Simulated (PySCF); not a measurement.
# C₄H₃FP₂: reorganisation energies

Aim: compute the reorganisation energies of C₄H₃FP₂ (`Fc1cpcpc1`).

Computed with PySCF 2.14.0 and routines of our own; the level stands in each step. Atoms count from 0.

## 1. The starting structure

10 atoms, charge 0, multiplicity 1; geometry from: GFN2-xTB.

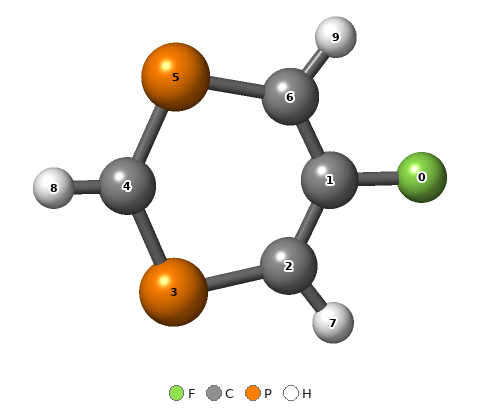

The starting geometry (fluorine green, carbon grey, phosphorus orange, hydrogen white).

## 2. Optimising the geometry at LC-wPBE/def2-SV(P)

The job: settings as JSON, then the geometry in Å.

```
{"job": {"xc": "LC-wPBE", "basis": "def2-SV(P)", "grid": 1, "kind": "geom"}, "charge": 0, "multiplicity": 1}
F     -2.487609    -0.059037     0.147340
C     -1.132122    -0.026613     0.065712
C     -0.509779    -1.255214     0.016172
P      1.193188    -1.551356    -0.089301
C      1.856934     0.044835    -0.114011
P      1.119808     1.607519    -0.053564
C     -0.567522     1.230353     0.044323
H     -1.153940    -2.124949     0.046357
H      2.941251     0.070748    -0.179360
H     -1.251326     2.068368     0.093803
```

Started as:

```console
> OMP_NUM_THREADS=1 python excited_run.py task.json out
```

The driver reads the jobs from task.json and runs them one after another.

What it wrote:

```text
step   0  E = -935.94046559  max force = 0.024703
step   1  E = -935.92600370  max force = 0.056789
step   2  E = -935.93427269  max force = 0.028666
step   3  E = -935.94103472  max force = 0.012350
step   4  E = -935.94177320  max force = 0.004344
step   5  E = -935.94188699  max force = 0.001904
step   6  E = -935.94190836  max force = 0.000837
step   7  E = -935.94191024  max force = 0.000217
optimisation converged
```

Wall time 2.1 min (1 thread of Intel Xeon Platinum 8259CL at 2.50GHz, shared host); peak memory 0.6 GiB.

Along the way: (the energy doesn't fall at every step)

```csv
step,energy from step 0 (eV),largest force component (eV/Å)
0,0.0000,1.2703
1,0.3935,2.9202
2,0.1685,1.4741
3,-0.0155,0.6351
4,-0.0356,0.2234
5,-0.0387,0.0979
6,-0.0393,0.0430
7,-0.0393,0.0112
```

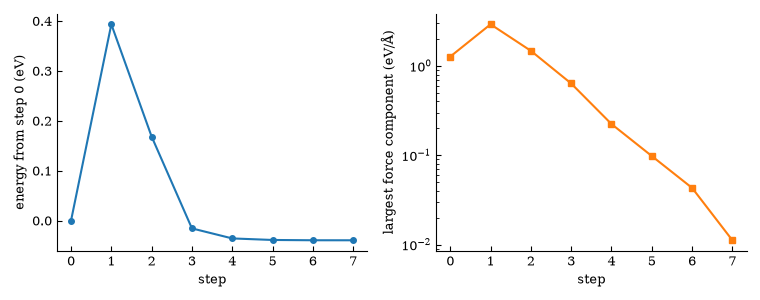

Energy and largest force along the relaxation.

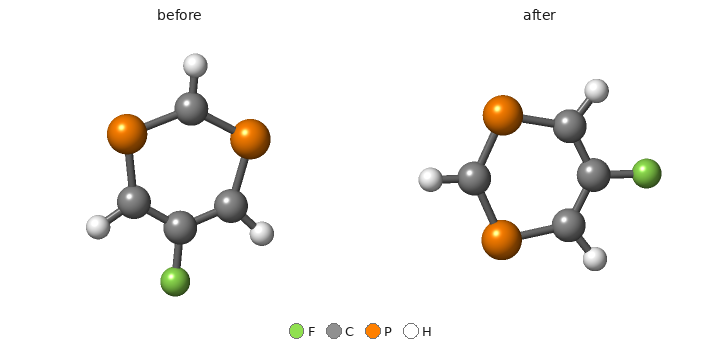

Before and after, at one scale.

Distances of close pairs at the start and the end, largest changes first:

```csv
bond,before (Å),after (Å),change (Å)
F0–C1,1.358,1.335,-0.023
C2–P3,1.732,1.717,-0.015
P5–C6,1.732,1.717,-0.014
C4–P5,1.729,1.715,-0.014
P3–C4,1.729,1.716,-0.013
C2–H7,1.083,1.095,+0.012
C6–H9,1.083,1.095,+0.012
C4–H8,1.087,1.098,+0.011
```

The next job starts from the end point, and lists it.

```csv
at the end point,value
point group (found at 0.08 Å tolerance),C2v
"rotational constants (GHz, main isotopes)","2.566, 1.851, 1.075"
dipole moment (D),0.06
```

## 3. Relaxation after adding or removing an electron (C4H3FP2+ (doublet)): UKS LC-wPBE/def2-SV(P)

The job: settings as JSON, then the geometry in Å.

```
{"job": {"kind": "ionopt", "ions": [1], "xc": "LC-wPBE", "basis": "def2-SV(P)", "grid": 1}, "charge": 1, "multiplicity": 2}
F      0.258504    -2.470501     0.072290
C      0.120362    -1.143078     0.032098
C      1.286595    -0.403407    -0.096665
P      1.429768     1.305718    -0.173785
C     -0.191557     1.854783    -0.057544
P     -1.665362     0.992615     0.103828
C     -1.173331    -0.652662     0.123685
H      2.212726    -0.985206    -0.153246
H     -0.304918     2.946399    -0.089507
H     -1.960516    -1.407884     0.220645
```

With the program's defaults for keys left out, this is: UKS LC-wPBE/def2-SV(P) geometry optimisation of the ion from the geometry of its parent, gas phase.

What it wrote:

```text
step       E/Eh        max force   <S^2>
  0    -935.58646095   0.052307   0.8029
  1    -935.58986825   0.020236   0.8010
  2    -935.59322464   0.003575   0.8015
  3    -935.59331510   0.007295   0.8023
  4    -935.59369975   0.001692   0.8023
  5    -935.59376060   0.001639   0.8037
  6    -935.59384077   0.001707   0.8078
  7    -935.59393698   0.002382   0.8180
  8    -935.59402771   0.002744   0.8284
  9    -935.59424961   0.002390   0.8333
 10    -935.59438142   0.000727   0.8373
 11    -935.59438551   0.000342   0.8384
optimisation converged
```

It took 6.9 min on 1 thread of Intel Xeon Platinum 8259CL at 2.50GHz, shared host; peak memory 0.68 GiB.

From this job:

```csv
quantity,value
geometry moved (RMSD),0.088 Å
⟨S²⟩,0.838
```

Bonds of the start that changed most:

```csv
bond,start (Å),end (Å)
P5–C6,1.717,1.772
C2–P3,1.717,1.770
F0–C1,1.335,1.312
C4–P5,1.715,1.705
P3–C4,1.716,1.706
C2–H7,1.095,1.099
```

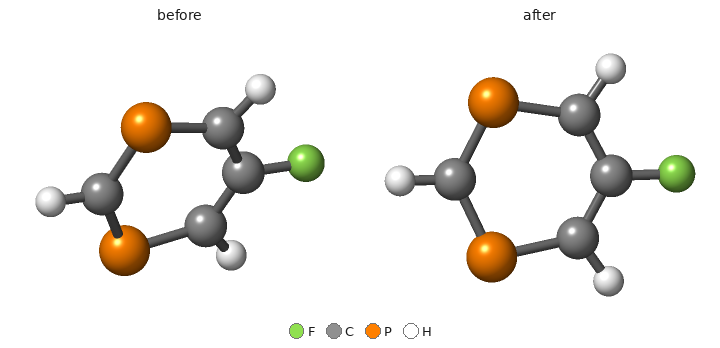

Before and after.

Mulliken spin populations:

```csv
atom,value (e)
F0,-0.02
C1,-0.25
C2,0.44
P3,0.25
C4,-0.09
P5,0.25
C6,0.46
H7,-0.02
H8,0.00
H9,-0.02
```

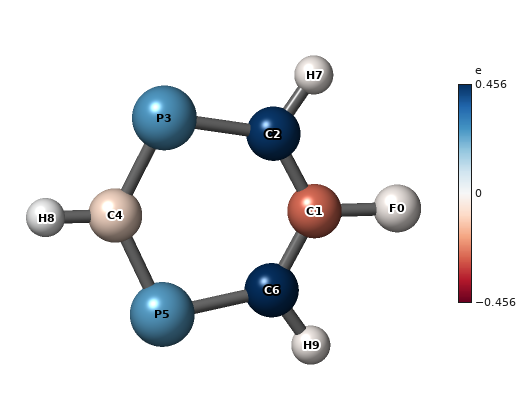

Mulliken spin populations, as colours on the atoms.

## 4. Reorganisation energies: UKS LC-wPBE/def2-SV(P)

Settings changed since step 3:

```diff
@@ -1,2 +1,2 @@
-{"job": {"kind": "ionopt", "ions": [1], "xc": "LC-wPBE", "basis": "def2-SV(P)", "grid": 1}, "charge": 1, "multiplicity": 2}
+{"job": {"kind": "reorg", "ions": [1], "xc": "LC-wPBE", "basis": "def2-SV(P)", "grid": 1}, "charge": 0, "multiplicity": 1}
 F      0.258504    -2.470501     0.072290
```

Level: UKS LC-wPBE/def2-SV(P) four-point reorganisation energy, gas phase.

What it wrote:

```text
final grid: 46264 points
cycle   1  E = -935.8688272669  dE =  1.419e+00  |g| = 5.510e-01  |ddm| = 3.805e+00
cycle   2  E = -935.8860817438  dE = -1.725e-02  |g| = 5.642e-01  |ddm| = 9.255e-01
cycle   3  E = -935.9407583423  dE = -5.468e-02  |g| = 5.385e-02  |ddm| = 4.602e-01
cycle   4  E = -935.9416663129  dE = -9.080e-04  |g| = 2.606e-02  |ddm| = 1.072e-01
cycle   5  E = -935.9418674289  dE = -2.011e-04  |g| = 7.957e-03  |ddm| = 4.285e-02
cycle   6  E = -935.9419001617  dE = -3.273e-05  |g| = 2.805e-03  |ddm| = 1.804e-02
cycle   7  E = -935.9419076441  dE = -7.482e-06  |g| = 1.916e-03  |ddm| = 9.496e-03
cycle   8  E = -935.9419099888  dE = -2.345e-06  |g| = 4.480e-04  |ddm| = 5.084e-03
cycle   9  E = -935.9419102607  dE = -2.719e-07  |g| = 1.115e-04  |ddm| = 2.901e-03
cycle  10  E = -935.9419102346  dE =  2.615e-08  |g| = 7.173e-05  |ddm| = 3.684e-04
cycle  11  E = -935.9419102370  dE = -2.426e-09  |g| = 1.234e-05  |ddm| = 2.074e-04
cycle  12  E = -935.9419102371  dE = -1.128e-10  |g| = 4.099e-06  |ddm| = 5.155e-05
converged SCF energy = -935.9419102371

hole transfer: vertical 9.6426 eV, relaxation of the ion converged
  adiabatic 9.4566 eV, lambda(ion) 0.1860, lambda(parent) 0.2735, total 0.4595 eV
```

Run time: 14 s. Hardware: 1 thread of Intel Xeon Platinum 8259CL at 2.50GHz, shared host; peak memory 0.62 GiB.

## 5. Results

```
                                                   quantity                 value
                                                point group                   C2v
                       rotational constants (main isotopes)  2.57, 1.85, 1.08 GHz
     geometry moved (RMSD) (step 3, UKS LC-wPBE/def2-SV(P))               0.088 Å
hole reorganisation energy (step 4, UKS LC-wPBE/def2-SV(P))             0.4595 eV
```

**Reading.** Over 7 steps the energy fell by 0.039 eV; of the close pairs, F0–C1 changed most, 1.358 to 1.335 Å. In step 3 (relaxation after adding or removing an electron), among the bonds P5–C6 changes most, from 1.717 to 1.772 Å.
